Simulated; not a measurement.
FH2OPSi

Input file:

```
crystal:
  periodic: [false, false, false]
  atoms:
    - { symbol: F, position_ang: [-1.3363, -1.1609, -0.1714] }
    - { symbol: Si, position_ang: [-0.4888, -0.0468, -0.9759] }
    - { symbol: O, position_ang: [-0.0585, 1.1569, -0.0433] }
    - { symbol: P, position_ang: [1.1284, 0.6743, 0.9824] }
    - { symbol: H, position_ang: [0.5984, -0.7283, -1.751] }
    - { symbol: H, position_ang: [-0.44925, 1.93852, 0.42198] }
basis:
  gaussian: { orbitals: def2-mTZVP }
hamiltonian:
  xc: hf
relax:
  f_tol: 0.02
  max_steps: 50
output:
  orbitals: {}
```

Launched as:

```sh
dft run input.yaml --threads 2 --pin off --max-ram 3072MiB --backend cpu --events-out ev --progress --plain --runs-dir out
```

The fields are those of the run's last geometry, not of the input's.

These are results of RHF/def2-mTZVP, not measurements.

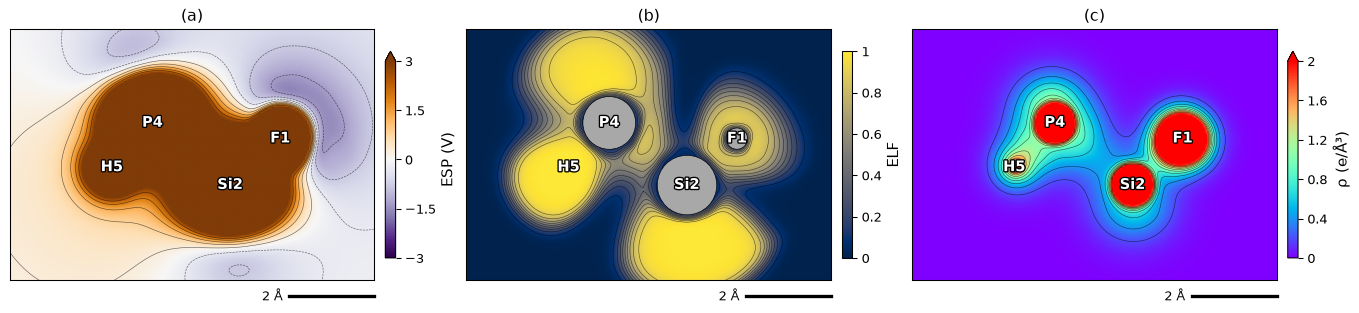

Figure 1. (a) electrostatic potential; (b) ELF; (c) electron density on the plane of atoms F1, Si2 and P4. Grey discs cover the atomic cores in the ELF map.

### What does the map show?

Atoms in the plane: F, Si, P and H. Si–F (1.60 Å): ρ at the midpoint is about 1.2 e/Å³; the ELF peaks at about 0.85 in the valence shell of F, 0.6 Å from its nucleus, and is about 0.55 at the midpoint. Si–P (2.34 Å): ρ at the midpoint is about 0.53 e/Å³, with its minimum of 0.46 e/Å³ about 0.8 Å from Si; the ELF peaks at about 0.85 between the atoms: a shared electron pair. P–H (1.41 Å): ρ is about 1.1 e/Å³ halfway; the ELF climbs to about 1 towards the hydrogen, as it does in any bond to H. The ELF also peaks beside Si2, F1 and P4, away from the bonds: lone-pair regions. In this plane, outside the dense part of the molecule, the potential is most negative (−1.6 V) near F1.

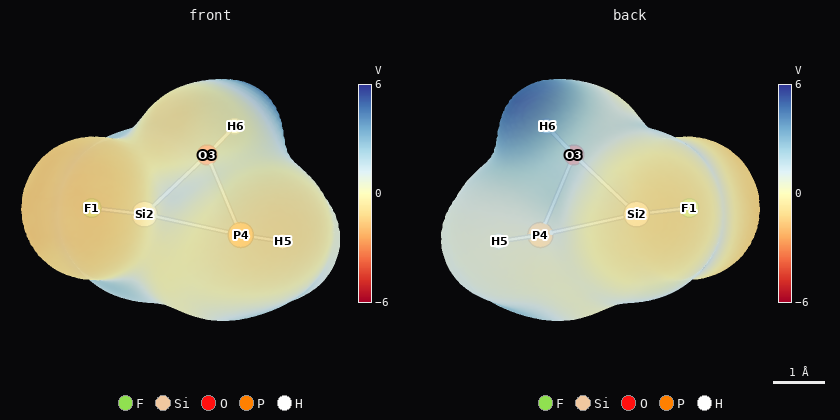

Figure 2. The molecular electrostatic potential painted on the density surface at 0.004 e/bohr³, seen from the front and from behind; red is negative and blue positive.

### Describe the electrostatic potential map.

The most negative region (about −1.5 V) lies over F1, the most positive (about +4.9 V) over H6.

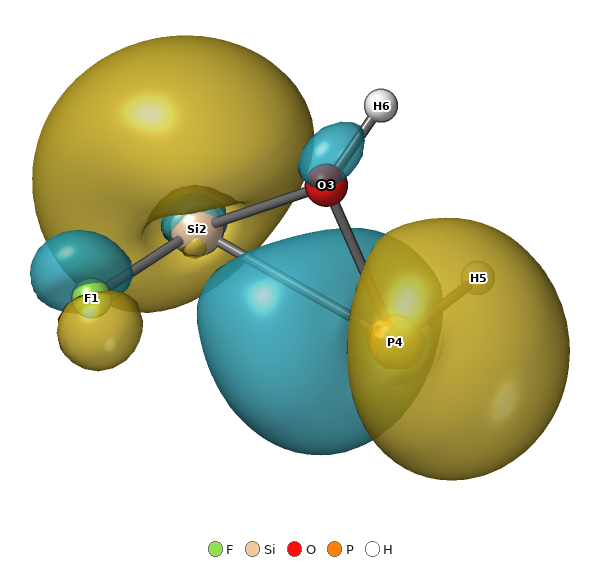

Figure 3. The HOMO at ±0.1 Å⁻³ᐟ² (yellow and cyan are the two phases), seen at a tilt.

### Describe this orbital and give its energy.

Its weight (Hirshfeld) is mainly on Si2 (about 45 %) and P4 (about 45 %). Its energy is −8.53 eV.

The run behind this (6 atoms in its input) took 32 s of wall time on 2 threads of Intel Xeon Platinum 8488C (Sapphire Rapids), with a peak memory of 0.22 GiB. The host was shared, and the program was a development build.
